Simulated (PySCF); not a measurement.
**Single-point calculation, with input and output: CH₄Be**

- system: CH₄Be
- method: CCSDT(Q)/STO-3G, RHF (PySCF 2.14.0)

A bond length was changed on purpose from its optimised value.

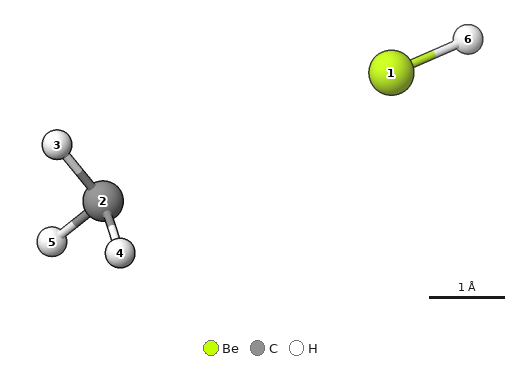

Fig. 1: The input geometry (ball-and-stick view, seen at a tilt; atoms are numbered from 1 in the order of the input). Sticks mark near contacts. Bond lengths as drawn: Be–H 1.28 Å and C–H 1.09 Å.

Input (run.py):
```python
from pyscf import gto, cc

system = gto.M(
    atom='start.xyz',
    spin=0,
    max_memory=1860,
    basis='sto-3g',
    verbose=3,
)

mf = system.RHF()
mf.conv_tol = 1e-10
mf.kernel()
if not mf.converged:
    mf = mf.newton().run(mf.mo_coeff, mf.mo_occ)

mycc = cc.CCSDT(mf, frozen=1)
mycc.kernel()
e_bracket, e_q = mycc.ccsdt_q()
e_final = mycc.e_tot + e_q
print(f'total energy: {e_final:.8f} hartree')
```

File start.xyz:
```
6
CH4Be
Be    -0.025734     0.016226    -4.268046
C      0.001650     0.000210     0.563950
H     -0.430450     0.891450     1.022720
H      0.998090    -0.072360     1.005040
H     -0.550560    -0.828180     1.012550
H     -0.028204     0.013236    -5.548816
```

Hardware: 1 thread of Arm Neoverse V1, 24 GiB of memory available, shared host.

Run as:
```bash
OMP_NUM_THREADS=1 python run.py
```

Log:
```
converged SCF energy = -53.7758917200174
_make_eris_incore_RCCSDT

WARN: A large `blksize` is being used, which may cause large memory consumption
      for storing contraction intermediates. If memory is sufficient, consider using
      `pyscf.cc.rccsdt_highm.RCCSDT` instead.

WARN: A large `blksize_oovv` is being used, which may cause large memory consumption
      for storing contraction intermediates. If memory is sufficient, consider using
      `pyscf.cc.rccsdt_highm.RCCSDT` instead.

WARN: A large `blksize_oooo` is being used, which may cause large memory consumption
      for storing contraction intermediates. If memory is sufficient, consider using
      `pyscf.cc.rccsdt_highm.RCCSDT` instead.

RCCSDT converged
E(RCCSDT) = -54.07571167776078   E_corr = -0.2998199577434214
E_corr(same-spin) = 0.00223628028088767
E_corr(oppo-spin) = -0.302056238024309
_make_eris_incore_RCCSDT
total energy: -54.07539490 hartree
```

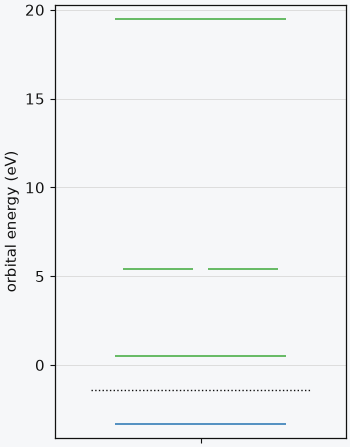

Fig. 2: Orbital energies near the frontier (SCF reference); the dotted line parts filled from empty levels, and levels within 0.02 eV of each other stand side by side. Highest filled −3.31 eV, lowest empty 0.49 eV, 3.80 eV apart.

Key numbers:

```csv
quantity,value
outcome,converged
total energy,−54.075395 hartree
SCF energy,−53.775892 hartree
correlation energy,−0.299503 hartree
basis functions,14
T1 diagnostic,0.029
HOMO of the SCF reference,−3.31 eV
LUMO of the SCF reference,0.49 eV
wall time,1.8 s
peak memory,0.12 GiB
```

The record of the run, not the program, notes: large T1 diagnostic.
